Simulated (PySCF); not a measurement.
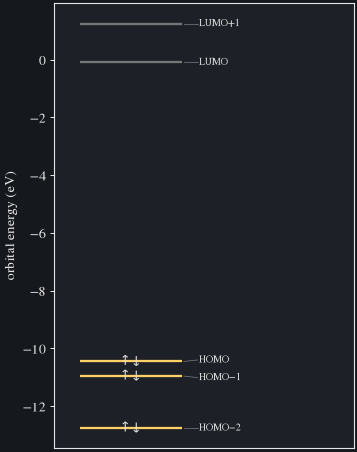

Kohn-Sham orbital energies near the frontier, CAM-B3LYP/def2-SVPD with PySCF 2.14.0, at a PBE0-D3(BJ)/def2-SVP geometry (no frequency check), isolated molecule; empty levels in grey, levels within 0.03 eV side by side.

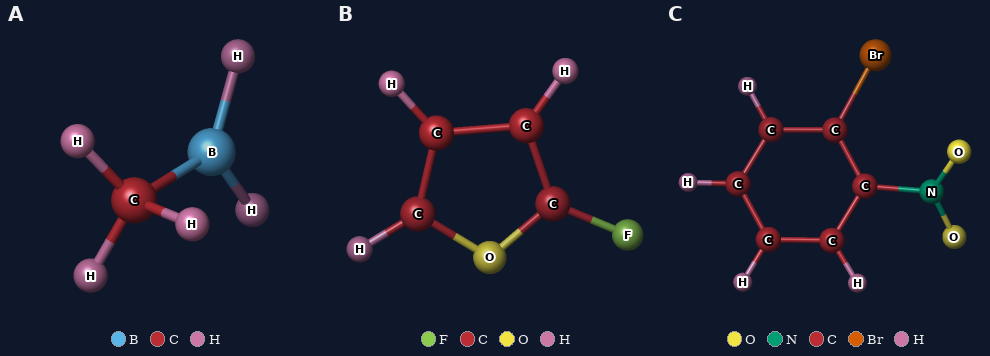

Question: Which molecule has this level scheme? The candidates are drawn in the second picture.

Answer: Structure A, CH₅B (CH3BH2), SMILES BC. HOMO −10.45 eV, LUMO −0.09 eV, separation 10.36 eV.

Known limits of this run: empty levels above zero depend strongly on the basis.

Timing: 3 timed runs behind this (TDDFT CAM-B3LYP/def2-SVPD; inputs of 7 to 14 atoms) took 9.5 to 95 s of wall time each, on one thread of Arm Neoverse V1 or Arm Neoverse V2. The hosts were shared with other jobs, which can slow a run.
